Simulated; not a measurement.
# LiZnI3 (model cell, started as cubic perovskite with Zn in the octahedra): a soft mode frozen in

Which phase does LiZnI3 (model cell, started as cubic perovskite with Zn in the octahedra) fall into along its unstable mode, and how much energy does it gain?

Calculated with an electronic-structure code; DFT PBEsol, scalar-relativistic, plane waves, PAW; PAW set soft_1.

The structure was built from a prototype and need not be the compound's stable phase.

## (1) Set-up

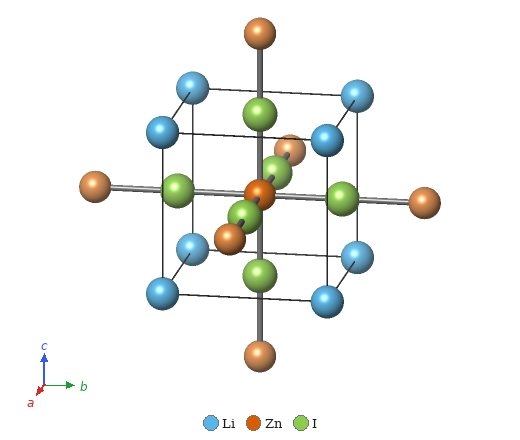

The starting structure, seen slightly off an axis (lithium blue, zinc orange, iodine green). Some periodic images of atoms are drawn too.

## (2) The dispersion

The cell comes from relaxations at this level that are not shown. Stability and thermal properties need the whole zone. Linear response on a 2×2×2 q mesh gives force constants as far as a supercell of that size would.

input.yaml reads:

```yaml
crystal:
  lattice:
    - [5.5671905569, 0.0, 0.0]
    - [0.0, 5.5671905569, 0.0]
    - [0.0, 0.0, 5.5671905569]
  atoms:
    - { symbol: Li, position: [0.0, 0.0, 0.0] }
    - { symbol: Zn, position: [0.5, 0.5, 0.5] }
    - { symbol: I, position: [0.5, 0.5, 0.0] }
    - { symbol: I, position: [0.5, 0.0, 0.5] }
    - { symbol: I, position: [0.0, 0.5, 0.5] }
kpoints:
  mp_grid: { grid: [6, 6, 6] }
hamiltonian:
  xc: pbesol
  pseudopotentials: { kind: paw, paw: { folder: soft_1 }, xc_functional: pbe }
scf:
  occupations: { method: methfessel_paxton, width: 0.2 }
output:
  eigenvalues: true
phonons:
  method: dfpt
  qmesh: [2, 2, 2]
  temperatures: { t_max: 1000, t_step: 50 }
  qpath:
    path:
      - [[0.0, 0.0, 0.0], [0.0, 0.5, 0.0], [0.5, 0.5, 0.0], [0.0, 0.0, 0.0], [0.5, 0.5, 0.5], [0.0, 0.5, 0.0]]
      - [[0.5, 0.5, 0.5], [0.5, 0.5, 0.0]]
    npoints: 10
```

On the command line:

```bash
dft run input.yaml --threads 4 --pin off --max-ram 16384MiB --backend cpu --events-out ev --progress --plain --runs-dir out
```

Numbers of over 12 decimals in the logs are rounded to 6 here.

The log of the run:

```text
Engine: dft, aarch64-unknown-linux-gnu
Pseudopotentials: kind: paw
Pseudopotential: Li, paw, valence charge 3, recommended cutoff 420 eV (normal), soft_1/Li.paw
Pseudopotential: Zn, paw, valence charge 12, recommended cutoff 420 eV (normal), soft_1/Zn.paw
Pseudopotential: I, paw, valence charge 17, recommended cutoff 420 eV (normal), soft_1/I.paw
Functional definition: PBEsol
  exchange = pbesol_x
  correlation = pbesol_c
Crystal: 5 atoms, lattice volume = 172.547 Å³
Basis set: ecut = 420 eV, 3407 PW (Γ), exchange–correlation on 80×80×80 points (8 copies of the dense FFT grid, shifted against one another)
Bands: 40, of which v1, the nominal top of the filled ones, is band 33 counted from 1 (32 counted from 0)
Symmetry: 48 space group operations
k-points: 20 of 216
Non-local potential: Li, projectors of the file, l = 0: 3, l = 1: 2, l = 2: 1
Non-local potential: Zn, projectors of the file, l = 0: 2, l = 1: 2, l = 2: 3, l = 3: 1
Non-local potential: I, projectors of the file, l = 0: 2, l = 1: 2, l = 2: 2, l = 3: 1
PAW form: soft (Blöchl's): semilocal exchange-correlation on the pseudo side does not see the compensation charge
PAW frozen core: Zn, regenerated for the run's functional, and the local potential with it (the file was generated under x = pbe(κ = 0.804, μ = 0.219515), c = pbe(β = 0.066725))
PAW frozen core: I, regenerated for the run's functional, and the local potential with it (the file was generated under x = pbe(κ = 0.804, μ = 0.219515), c = pbe(β = 0.066725))
PAW one-centre angular grid: Li, 110 points (default); XC on 64 Gauss nodes
PAW one-centre angular grid: Zn, 590 points (default); XC on 64 Gauss nodes
PAW one-centre angular grid: I, 590 points (default); XC on 64 Gauss nodes
Initial density: superposition of atomic densities (chi_scale 0.1, normalization cell, long waves kept (reshape's long-wave potential 0.01 eV rms))
Initial wavefunctions: pseudopotential atomic-orbital guess
Functional: x = pbesol(κ = 0.804, μ = 0.123457), c = pbesol(β = 0.046)
SCF iter   1: F=—  HF=-25784.330012 eV  |F-HF|=—  |Δ(HF+E_count)|=         —  Δρ=5.37e-2  dr2=3.34e0  ethr=3.10e-3  ⟨swp⟩=8.1  Hψ=3713  notcnv=0
preconditioner: auto → LDOS  [metal: Δε(μ)=0.064 eV  Ē_g=10.763 eV  σ=0.200 eV  W_gap=0.26  n_scr=32 (ndim 8)  ℏωp=16.5 eV  f_vac=0.052  D(μ)=2.59/eV (n_scr^D=18)  β→1.0]
SCF iter   2: F=—  HF=-25785.750044 eV  |F-HF|=—  |Δ(HF+E_count)|=    1.42e0  S|Δr|=    0.00e0  Δρ=9.35e-2  dr2=7.86e0  ethr=3.10e-3  ⟨swp⟩=4.2  Hψ=1855  notcnv=0  defer=36  recentre
preconditioner: auto → none  [metal: Δε(μ)=0.005 eV  Ē_g=8.672 eV  σ=0.200 eV  W_gap=0.02  n_scr=32 (ndim 8)  ℏωp=16.5 eV  f_vac=0.178  D(μ)=0.82/eV (n_scr^D=0)  β→0.5]
SCF iter   3: F=—  HF=-25783.344827 eV  |F-HF|=—  |Δ(HF+E_count)|=    2.41e0  S|Δr|=    0.00e0  Δρ=1.40e-2  dr2=1.92e-1  ethr=3.10e-3  ⟨swp⟩=3.0  Hψ=1668  notcnv=0  defer=38
SCF iter   4: F=—  HF=-25783.309459 eV  |F-HF|=—  |Δ(HF+E_count)|=   3.54e-2  S|Δr|=    0.00e0  Δρ=1.68e-3  dr2=3.30e-3  ethr=2.91e-4  ⟨swp⟩=2.0  Hψ=1301  notcnv=0  defer=37
SCF iter   5: F=—  HF=-25783.316575 eV  |F-HF|=—  |Δ(HF+E_count)|=   7.12e-3  S|Δr|=    0.00e0  Δρ=1.65e-3  dr2=2.59e-3  ethr=5.01e-6  ⟨swp⟩=2.0  Hψ=1618  notcnv=0  defer=37
SCF iter   6: F=—  HF=-25783.317148 eV  |F-HF|=—  |Δ(HF+E_count)|=   5.74e-4  S|Δr|=    0.00e0  Δρ=5.30e-4  dr2=2.57e-4  ethr=3.92e-6  ⟨swp⟩=2.0  Hψ=993  notcnv=0  defer=37
SCF iter   7: F=—  HF=-25783.317075 eV  |F-HF|=—  |Δ(HF+E_count)|=   7.36e-5  S|Δr|=    0.00e0  Δρ=2.18e-4  dr2=4.21e-5  ethr=3.89e-7  ⟨swp⟩=3.0  Hψ=1510  notcnv=0  defer=37
SCF iter   8: F=—  HF=-25783.317065 eV  |F-HF|=—  |Δ(HF+E_count)|=   1.01e-5  S|Δr|=    0.00e0  Δρ=5.42e-5  dr2=2.67e-6  ethr=6.38e-8  ⟨swp⟩=2.0  Hψ=877  notcnv=0  defer=37
SCF iter   9: F=—  HF=-25783.317064 eV  |F-HF|=—  |Δ(HF+E_count)|=   1.16e-6  S|Δr|=    0.00e0  Δρ=3.74e-6  dr2=1.08e-8  ethr=4.05e-9  ⟨swp⟩=2.0  Hψ=958  notcnv=0  defer=37
SCF iter  10: F=—  HF=-25783.317064 eV  |F-HF|=—  |Δ(HF+E_count)|=   4.88e-9  S|Δr|=    0.00e0  Δρ=9.68e-7  dr2=7.65e-10  ethr=1.64e-11  ⟨swp⟩=2.1  Hψ=1153  notcnv=0  defer=37
SCF iter  11: F=-25783.317064 eV  HF=-25783.317064 eV  |F-HF|=0.00e0  |Δ(HF+E_count)|=  2.18e-10  S|Δr|=    0.00e0  Δρ=5.62e-8  dr2=4.27e-12  ethr=1.00e-12  ⟨swp⟩=14.7  Hψ=5354  notcnv=0
SCF 1 converged in 11 iterations: F = -25783.317064 eV  dr2 = 4.27e-12
  greatest PAW one-centre occupation: 0.999 electrons in one spin orbital (limit 2), on the Li atom at site 0 (counted from 0), in its partial waves of l = 0
Initial density: read from a saved state, or passed on in memory by an earlier SCF of this step, an earlier step, the calling program or the single point that the run made first
iter 1 solved again at ethr=3.66e-7 eV; its pass at ethr=3.10e-3 eV (dr2=2.41e-4 eV) is discarded
SCF iter   1: F=—  HF=-25783.317067 eV  |F-HF|=—  |Δ(HF+E_count)|=         —  Δρ=2.11e-6  dr2=4.23e-9  ethr=3.66e-7  ⟨swp⟩=3.4  Hψ=5778  notcnv=0
eigensolver tolerance schedule: the retry pair's looser diagonalisation over-reported the residual by 57024.40 of it (diagonalisation noise at an unbounded share of the residual, at the tolerance the schedule requests for it); recorded, not acted on — ethr = c·dr2/N_el stays at c = 1.0e-1
preconditioner: auto → none  [metal: Δε(μ)=0.010 eV  Ē_g=9.755 eV  σ=0.200 eV  W_gap=0.04  n_scr=32 (ndim 8)  ℏωp=16.5 eV  f_vac=0.185  D(μ)=0.80/eV (n_scr^D=0)]
SCF iter   2: F=—  HF=-25783.317064 eV  |F-HF|=—  |Δ(HF+E_count)|=   3.18e-6  S|Δr|=    0.00e0  Δρ=2.60e-6  dr2=6.18e-9  ethr=6.41e-12  ⟨swp⟩=4.0  Hψ=2320  notcnv=0
SCF iter   3: F=—  HF=-25783.317064 eV  |F-HF|=—  |Δ(HF+E_count)|=   2.32e-9  S|Δr|=    0.00e0  Δρ=8.72e-7  dr2=7.64e-10  ethr=6.41e-12  ⟨swp⟩=2.0  Hψ=984  notcnv=0
SCF iter   4: F=—  HF=-25783.317064 eV  |F-HF|=—  |Δ(HF+E_count)|=  1.75e-10  S|Δr|=    0.00e0  Δρ=6.68e-7  dr2=4.25e-10  ethr=1.16e-12  ⟨swp⟩=1.0  Hψ=800  notcnv=0
SCF iter   5: F=—  HF=-25783.317064 eV  |F-HF|=—  |Δ(HF+E_count)|=  1.27e-10  S|Δr|=    0.00e0  Δρ=3.92e-7  dr2=1.45e-10  ethr=1.00e-12  ⟨swp⟩=2.0  Hψ=872  notcnv=0
SCF iter   6: F=—  HF=-25783.317064 eV  |F-HF|=—  |Δ(HF+E_count)|=  2.55e-11  S|Δr|=    0.00e0  Δρ=2.78e-7  dr2=7.25e-11  ethr=1.00e-12  ⟨swp⟩=1.0  Hψ=800  notcnv=0
SCF iter   7: F=—  HF=-25783.317064 eV  |F-HF|=—  |Δ(HF+E_count)|=  7.28e-12  S|Δr|=    0.00e0  Δρ=1.51e-7  dr2=2.17e-11  ethr=1.00e-12  ⟨swp⟩=1.0  Hψ=800  notcnv=0
SCF iter   8: F=-25783.317064 eV  HF=-25783.317064 eV  |F-HF|=7.28e-12  |Δ(HF+E_count)|=  1.82e-11  S|Δr|=    0.00e0  Δρ=6.59e-8  dr2=3.99e-12  ethr=1.00e-12  ⟨swp⟩=5.0  Hψ=2389  notcnv=0
SCF 2 converged in 8 iterations: F = -25783.317064 eV  dr2 = 3.99e-12
phonons: the bands overlap, so this run is a metal and interpolates without the dipole-dipole term. If the crystal is really an insulator or semiconductor, its LO-TO splitting is missing
NSCF: frozen V_eff on 20 k-points
NSCF: frozen V_eff on 64 k-points
DFPT response loops at q = (0, 0, 0) (fractional): preconditioner auto → none (partly filled bands, converged f_vac=0.185); β = 0.50; Broyden in place of MSR1
NSCF: frozen V_eff on 128 k-points
DFPT response loops at q = (0, 0, -0.5) (fractional): mixed as the last ones told, above
NSCF: frozen V_eff on 128 k-points
DFPT response loops at q = (0, -0.5, -0.5) (fractional): mixed as the last ones told, above
NSCF: frozen V_eff on 128 k-points
DFPT response loops at q = (-0.5, -0.5, -0.5) (fractional): mixed as the last ones told, above
SCF converged after 11 iterations
Stability not checked: this state was not tested for a lower state beside it, because cold or Methfessel-Paxton smearing, or corrected tetrahedra, fill the levels in a way that the test cannot read (fill_not_monotonic; see scf.lower_state_search)
Free energy (F): -25783.317064 eV
Harris-Foulkes:  -25783.317064 eV  (|F-HF|=0.00e0)
Internal energy: -25783.327397 eV  (E = F + TS)
E sigma→0 (E₀):  -25783.319647 eV
Entropy (-TS):   0.010334 eV (2.067 meV/atom)
Fermi energy:    4.597404 eV
--- Per-component energies (eV) ---
  E_band       = -1288.198459
  E_kinetic    = 639.951849
  E_local      = -10081.337352  (includes V_loc(G=0)·N_el)
  E_nonlocal   = 1156.552767
  E_hartree    = 4407.557960
  E_xc         = -406.897135
  E_vxc        = -393.870856  (∫ρ·V_xc dr)
  E_paw        = -15995.067146  (= ΣΔE_a)
  E_vpaw       = -1424.603305  (= ΣTr[D̂ρ^β])
  E_aug_tail   = -0.007348  (compensation charges beyond the density's cutoff)
  E_ewald      = -5506.114756
  E_core_change = 2.033763  (= ΣΔE_core)
  E_smearing   = 0.010334  (= −TS)
  E_closure    = -0.000000  (closes the sum)
  Σ components = -25783.317064   (vs F -25783.317064, Δ=0.00e0)
--- Band table (eV; the first three rows and the last of 20) ---
  k-point 0: bands = [... 29 lower, 3.5454, 3.5574, 3.8946, 3.8946, 3.8946, 6.7995, 9.9800, 9.9800, ... 3 higher]
  k-point 1: bands = [... 29 lower, 3.4542, 3.4620, 3.8294, 3.8294, 4.5610, 7.1818, 9.7294, 10.2065, ... 3 higher]
  k-point 2: bands = [... 29 lower, 3.1740, 3.3073, 3.7950, 3.7950, 5.7894, 7.9540, 9.0257, 10.0031, ... 3 higher]
  k-point 19: bands = [... 29 lower, 4.2202, 4.6050, 4.6050, 4.6050, 6.8220, 8.5023, 8.5023, 8.5023, ... 3 higher]
--- Phonons (Γ-DFPT): 4 representative perturbations + reference (Σ response iterations 15) ---
  ASR residual: 7.040e-5 → 0.000e0 eV/Å²; symmetrization residual: 8.932e-6 eV/Å²
  ASR residual per site (eV/Å²): 3.60e-6 7.04e-5 6.55e-5 6.55e-5 6.55e-5
  Γ frequencies (cm⁻¹): -170.64 -170.64 -170.64 -27.15 -27.15 -27.15 -16.89 -16.89 -16.89 0.00 0.00 0.00 111.71 111.71 111.71
--- Phonons (arbitrary-q DFPT): 4 irreducible q on the 2×2×2 mesh ---
  q = [0.0000, 0.0000, 0.0000] (star 1, of the zone-centre solve; hermiticity 4.55e-6, symmetrization 3.41e-11): -170.64 -170.64 -170.64 -27.15 -27.15 -27.15 -16.89 -16.89 -16.89 -0.00 0.00 0.00 111.71 111.71 111.71
  q = [0.0000, 0.0000, -0.5000] (star 3, 9 solved perturbations in 504 linear systems a pass and spin channel, the states on 64 of 216 k-point pairs; hermiticity 3.00e-6, symmetrization 2.62e-11): -161.87 -161.87 -106.10 -31.57 -30.41 -30.41 23.03 23.03 24.11 24.11 28.34 111.82 111.82 112.69 124.68
  q = [0.0000, -0.5000, -0.5000] (star 3, 9 solved perturbations in 504 linear systems a pass and spin channel, the states on 64 of 216 k-point pairs; hermiticity 3.03e-6, symmetrization 1.34e-12): -149.25 -149.25 -149.22 -65.45 -32.46 -14.34 -14.34 31.39 33.01 33.01 56.75 113.67 129.45 133.80 133.80
  q = [-0.5000, -0.5000, -0.5000] (star 1, 4 solved perturbations in 184 linear systems a pass and spin channel, the states on 64 of 216 k-point pairs; hermiticity 1.41e-7, symmetrization 2.12e-11): -169.32 -169.32 -169.32 -65.63 -65.63 -65.63 -38.16 -38.16 63.31 63.31 63.31 136.17 136.17 136.17 143.80
  sum rule: each row above includes the acoustic sum rule's correction from the zone centre's row sums; it moved no ω² by more than (0.54 cm⁻¹)²
  mesh force constants: q→R imaginary residual 4.35e-18; ASR residual 7.040e-5 → 0.000e0 eV/Å²; symmetrization residual 6.217e-15 eV/Å²
  interpolated dispersion: 62 rows × 15 modes
  density of states and harmonic sums: on the 12×12×12 q-mesh, interpolated from the force constants of a 2×2×2 supercell (no non-analytic term)
  largest difference from the sums on the solved wave vectors: F 2.23e-1 eV, S 3.11e-4 and C_V 8.78e-5 eV/K
  zero-point energy: 0.040588 eV/cell   skipped modes (ω ≤ 0): 555, of them read as no rigid motion or as one in doubt: 552 (6.354e0 modes/cell left out, lowest -170.64 cm⁻¹)   left out of the sums: 4.24e-1 of the cell's modes: C_V's classical limit lies that fraction below 3 k_B per atom; for a crystal, a wire or a layer, F and S can be off by more, and a phonons.interpolated_qmesh denser along its periods is the remedy for the sampling
```

Run time: 5.2 min. Hardware: 4 threads of Arm Neoverse V1, shared host; peak memory 1.5 GiB.

Reading the cycles: dr2 is the Hartree energy of the density residual (eV), the measure of convergence; HF is the Harris–Foulkes estimate of the energy, which meets the free energy F at convergence.

Numbers from this step:

```
volume per atom                                         : 34.51 Å³
gap on the k-mesh                                       : 0 eV
sum-rule residual before enforcement                    : 7.04e-5 eV/Å²
lowest frequency on the path                            : -170.6 cm⁻¹
point group                                             : m-3m
highest frequency on the path or at a solved wavevector : 144.3 cm⁻¹
highest optical mode at the zone centre (no LO-TO term) : 111.7 cm⁻¹
lowest optical zone-centre mode                         : -170.6 cm⁻¹
lowest mode on the q mesh (acoustic modes at Γ apart)   : -170.6 cm⁻¹
```

Frequencies (cm⁻¹) solved at each irreducible wavevector; negative means imaginary. Frequencies by wavevector, by row:

| q in reciprocal lattice units | star | mode 1 | mode 2 | mode 3 | mode 4 | mode 13 | mode 14 | mode 15 |
| --- | --- | --- | --- | --- | --- | --- | --- | --- |
| 0 0 0 | 1 | -170.6 | -170.6 | -170.6 | -27.1 | 111.7 | 111.7 | 111.7 |
| 0 0 -0.5 | 3 | -161.9 | -161.9 | -106.1 | -31.6 | 111.8 | 112.7 | 124.7 |
| 0 -0.5 -0.5 | 3 | -149.2 | -149.2 | -149.2 | -65.5 | 129.4 | 133.8 | 133.8 |
| -0.5 -0.5 -0.5 | 1 | -169.3 | -169.3 | -169.3 | -65.6 | 136.2 | 136.2 | 143.8 |

Interpolated from a 2×2×2 q mesh. The phonon branches at the labelled points (cm⁻¹):

| point | branch 1 | branch 2 | branch 3 | branch 4 | branch 12 | branch 13 | branch 14 | branch 15 |
| --- | --- | --- | --- | --- | --- | --- | --- | --- |
| Γ | -171 | -171 | -171 | -27 | 0 | 112 | 112 | 112 |
| X | -162 | -162 | -106 | -32 | 112 | 112 | 113 | 125 |
| M | -149 | -149 | -149 | -65 | 114 | 130 | 134 | 134 |
| Γ | -171 | -171 | -171 | -27 | 0 | 112 | 112 | 112 |
| R | -169 | -169 | -169 | -66 | 136 | 136 | 136 | 144 |
| X | -162 | -162 | -106 | -32 | 112 | 112 | 113 | 125 |
| jump to R | -169 | -169 | -169 | -66 | 136 | 136 | 136 | 144 |
| M | -149 | -149 | -149 | -65 | 114 | 130 | 134 | 134 |

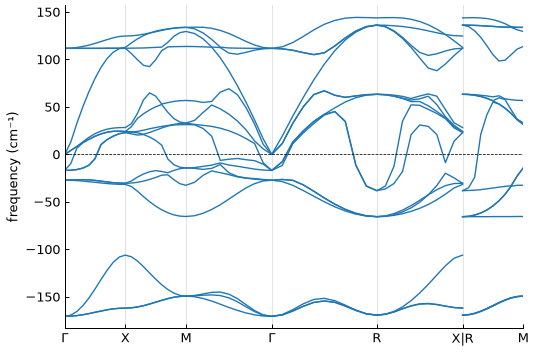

Phonon branches along the path.

Symmetry leaves 4 wavevectors to solve. The lowest mode among them, the acoustic zeros apart, lies at Γ and is imaginary, 170.6i cm⁻¹, so the energy falls along it.

## (3) The mode frozen in, largest atomic shift 0 Å

The mode followed lies at q = (-0.5, -0.5, -0.5) with frequency 169.3i cm⁻¹ and is 3-fold degenerate, one of the unstable modes though not the softest. At small amplitude the distorted cell has space group no. 166 by a symmetry search on the positions. The undistorted cell that holds it gives the zero of energy on the same k mesh.

System of this step: LiZnI3 (model cell, started as cubic perovskite with Zn in the octahedra). It takes space group Pm-3m (No. 221, cubic). Conventional cell: a = 5.567 Å, b = 5.567 Å, c = 5.567 Å, α = 90.00°, β = 90.00°, γ = 90.00°. Li has 12 I at 3.94 Å nearest. Nearest to Zn lie 6 I at 2.78 Å. Nearest to I lie 2 Zn at 2.78 Å. Farther neighbours and most contacts between anions are not listed.

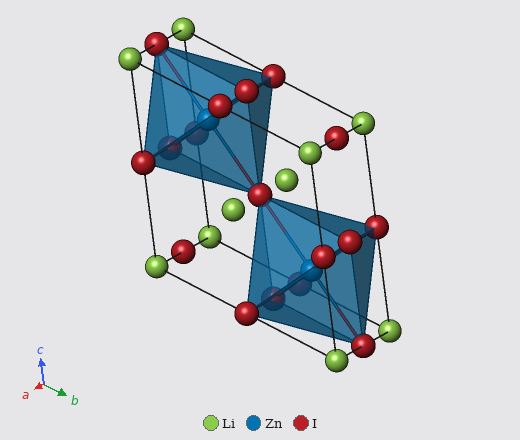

The cell of this step (lithium green, zinc blue, iodine red). Bonds to atoms that aren't drawn are left out. Some periodic images of atoms are drawn too.

input.yaml, the sections that differ from step 2:

```yaml
crystal:
  lattice:
    - [5.5671905569, 5.5671905569, 0.0]
    - [5.5671905569, 0.0, 5.5671905569]
    - [5.5671905569, 0.0, -5.5671905569]
  atoms:
    - { symbol: Li, position: [0.0, 0.5, 0.5] }
    - { symbol: Li, position: [0.0, 0.0, 1.0] }
    - { symbol: Zn, position: [0.5, 0.25, 0.75] }
    - { symbol: Zn, position: [0.5, 0.75, 0.25] }
    - { symbol: I, position: [0.5, 0.5, 0.5] }
    - { symbol: I, position: [0.5, 0.0, 0.0] }
    - { symbol: I, position: [0.0, 0.0, 0.5] }
    - { symbol: I, position: [0.0, 0.5, 0.0] }
    - { symbol: I, position: [0.5, 0.0, 0.5] }
    - { symbol: I, position: [0.5, 0.5, 0.0] }
output:
  forces: true
  stress: true
  eigenvalues: true
# kpoints, hamiltonian, scf: as in step 2
# phonons: removed
```

The log of the run:

```text
[...]
Crystal: 10 atoms, lattice volume = 345.095 Å³
Basis set: ecut = 420 eV, 6735 PW (Γ), exchange–correlation on 108×108×108 points (8 copies of the dense FFT grid, shifted against one another)
Bands: 80, of which v1, the nominal top of the filled ones, is band 66 counted from 1 (65 counted from 0)
Symmetry: 96 space group operations
[...]
k-points: 16 of 216
[...]
k-point 0: bands = [... 62 lower, 4.2225, 4.2225, 4.6014, 4.6014, 4.6014, 6.7967, 6.8192, 8.5084, ... 10 higher]
  k-point 1: bands = [... 62 lower, 3.9102, 4.3548, 4.4870, 4.4870, 4.5135, 6.9830, 7.0855, 8.0604, ... 10 higher]
  k-point 2: bands = [... 62 lower, 3.9875, 4.2895, 4.3254, 4.3254, 5.1317, 7.0906, 7.5076, 7.6952, ... 10 higher]
  k-point 15: bands = [... 62 lower, 3.7482, 3.7551, 3.9315, 4.3370, 7.0032, 7.5389, 8.1735, 8.3021, ... 10 higher]
[key lines of the parts left out:]
SCF converged after 11 iterations
Free energy (F): -51566.640239 eV
Fermi energy:    4.592069 eV
P = ⅓ Tr σ = -0.0031 GPa (-0.031 kbar)
```

Elapsed: 10 s, on 4 threads; peak memory 1 GiB.

This step gave:

* pressure: -0.003094 GPa
* energy from the undistorted cell: 0 meV/atom

The run ends at a pressure of 0.00 GPa.

## (4) The mode frozen in, largest atomic shift 0.6 Å

The atoms are moved along the unstable eigenvector, the largest shift by 0.6 Å, with the cell fixed.

input.yaml, the sections that differ from step 3:

```yaml
crystal:
  lattice:
    - [5.5671905569, 5.5671905569, 0.0]
    - [5.5671905569, 0.0, 5.5671905569]
    - [5.5671905569, 0.0, -5.5671905569]
  atoms:
    - { symbol: Li, position: [-0.0622235144, 0.5311117572, 0.5933352715] }
    - { symbol: Li, position: [0.0622235144, -0.0311117572, 0.9066647285] }
    - { symbol: Zn, position: [0.5, 0.25, 0.75] }
    - { symbol: Zn, position: [0.5, 0.75, 0.25] }
    - { symbol: I, position: [0.4980204049, 0.5019795951, 0.5019795951] }
    - { symbol: I, position: [0.5019795951, -0.0019795951, -0.0019795951] }
    - { symbol: I, position: [0.0, 0.0, 0.5019795951] }
    - { symbol: I, position: [0.0, 0.5, -0.0019795951] }
    - { symbol: I, position: [0.4980204049, 0.0, 0.5019795951] }
    - { symbol: I, position: [0.5019795951, 0.5, -0.0019795951] }
# kpoints, hamiltonian, scf, output: as in step 3
```

The log of the run:

```text
[...]
Crystal: 10 atoms, lattice volume = 345.095 Å³
Basis set: ecut = 420 eV, 6735 PW (Γ), exchange–correlation on 108×108×108 points (8 copies of the dense FFT grid, shifted against one another)
Bands: 80, of which v1, the nominal top of the filled ones, is band 66 counted from 1 (65 counted from 0)
Symmetry: 12 space group operations
[...]
k-points: 32 of 216
[...]
k-point 0: bands = [... 62 lower, 4.1684, 4.1684, 4.5286, 4.5286, 4.5710, 6.9515, 6.9993, 8.4177, ... 10 higher]
  k-point 1: bands = [... 62 lower, 3.8627, 4.3140, 4.4133, 4.4133, 4.4833, 7.1494, 7.2304, 7.9924, ... 10 higher]
  k-point 2: bands = [... 62 lower, 3.9208, 4.2554, 4.2554, 4.2604, 5.0995, 7.0543, 7.6513, 7.8030, ... 10 higher]
  k-point 31: bands = [... 62 lower, 3.7705, 3.7761, 4.0466, 4.0550, 6.8110, 6.8433, 8.4268, 8.4496, ... 10 higher]
[key lines of the parts left out:]
SCF converged after 12 iterations
Free energy (F): -51566.896838 eV
Fermi energy:    4.536355 eV
P = ⅓ Tr σ = 0.0674 GPa (0.674 kbar)
```

Run time: 22 s. Hardware: 4 threads; peak memory 1.2 GiB; 86 s of CPU time.

Numbers from this step:

```yaml
pressure: 0.06744 GPa
energy_from_the_undistorted_cell: -25.66 meV/atom
```

The energy, extrapolated to zero smearing, is -25.66 meV/atom against the undistorted cell.

The run ends at a pressure of 0.07 GPa, with forces up to 0.39 eV/Å.

(Continued in part 2 of 3.)

[Logs are printed without paths, hosts, clocks, repeated set-up lines and the standing remarks that a program may print on its own settings, such as how far it seeks lower states.]

[Hosts, paths, dates, database ids (printed as entryN), source tags and the programs' standing remarks are cut or masked in the printed files.]
